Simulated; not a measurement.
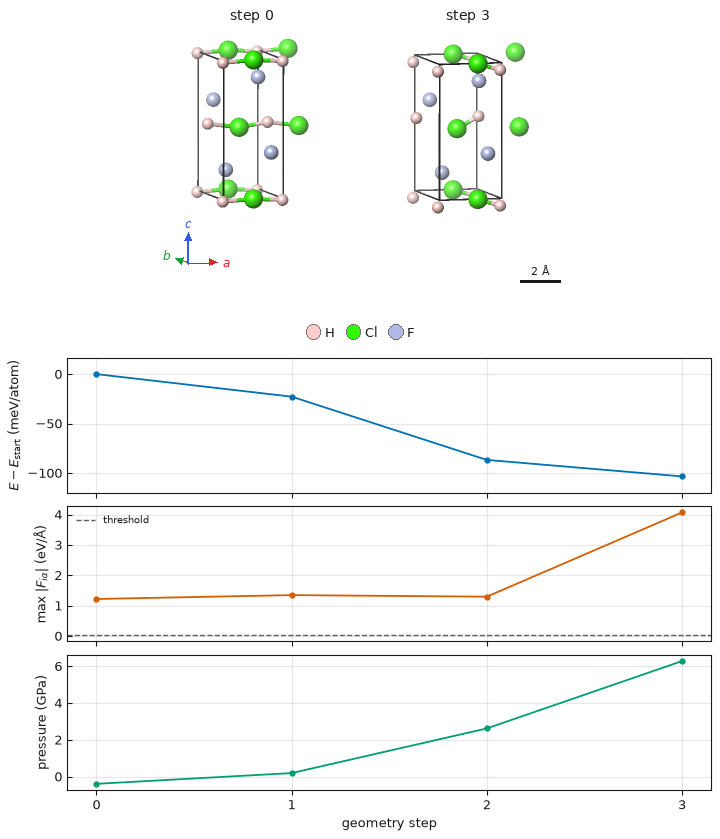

First and last geometry of a relaxation of crystalline HClF₂ (a generated structure, set up in P1) (coarse preliminary run), with the history of the run. The picture is a ball-and-stick view of the cell of the calculation, seen slightly off an axis.

All numbers below come from DFT PBE+D3(BJ), scalar-relativistic, plane waves, PAW.

Input
```yaml
crystal:
  lattice:
    - [0.001038425, 0.0258100887, -3.1564146291]
    - [2.0761618281, -3.5674259759, 0.0282037447]
    - [-6.1363410058, -3.5142263365, 0.0308866102]
  atoms:
    - { symbol: H, position: [-0.0607149359, 0.4808322277, 0.5174758684] }
    - { symbol: H, position: [0.9824379542, 0.9893384992, 0.9900772256] }
    - { symbol: Cl, position: [0.4730744674, 0.4993482087, 0.4842024126], spin: 0.37 }
    - { symbol: Cl, position: [0.4995996114, 0.9963837137, 0.0039564872], spin: 0.37 }
    - { symbol: F, position: [0.787168571, 0.4994810755, 0.8417092466], spin: 0.67 }
    - { symbol: F, position: [0.8071714198, 1.0202259858, 0.3322024958], spin: 0.67 }
    - { symbol: F, position: [0.2426819587, -0.0244725184, 0.6526948618], spin: 0.67 }
    - { symbol: F, position: [0.2685809533, 0.5388628078, 0.177681402], spin: 0.67 }
basis:
  ecutwfc: 420
kpoints:
  mp_grid: { grid: [8, 6, 4] }
hamiltonian:
  xc: pbe
  dispersion: d3bj
scf:
  occupations: { method: gaussian, width: 0.2 }
  lower_state_search: "off"
output:
  forces: true
  stress: true
  eigenvalues: true
  populations: true
magnetization:
  spin_polarized: true
relax:
  adjacent_minimum: "off"
  f_tol: 0.025
  max_steps: 60
  cell: { stress_tol: 0.25 }
```

Command:
```bash
dft run input.yaml --threads 1 --pin off --max-ram 2560MiB --backend cpu --events-out ev --progress --plain --runs-dir out
```

Q: Did the run converge, and what did it change?

A: The run was cut off at its time limit before the relaxation converged, so the last structure is only a point on the way. H1 moves most relative to the cell: 0.54 Å roughly along [−2 0 1]. By element the largest moves are H 0.54 Å, Cl 0.38 Å, F 0.22 Å. The volume changes by +1.8 %, with a 3.157 → 3.293 Å (+4.3 %), b 4.128 → 4.121 Å (−0.2 %), c 7.071 → 6.911 Å (−2.3 %), α 90.4° → 90.6°, β 90.5° → 90.7°, γ 90.8° → 89.9°. Near-neighbour distances that change, for instance: H1–Cl3 1.704 → 2.279 Å, H2–Cl4 1.634 → 2.189 Å, H2–Cl4 (another image) 1.529 → 1.189 Å, H1–Cl3 (another image) 1.491 → 1.260 Å. Bonds break: H2–Cl4 (1.63 → 2.19 Å). The space group stays P1 (No. 1). After 3 geometry steps the energy has fallen by 103 meV per atom. Largest force component: 1.2 eV/Å at the start, 4.1 eV/Å at the end. The pressure goes from −0.39 to 6.27 GPa. The run took 4.3 min on 1 thread of Arm Neoverse V2, on a shared host, peak memory 0.63 GiB.
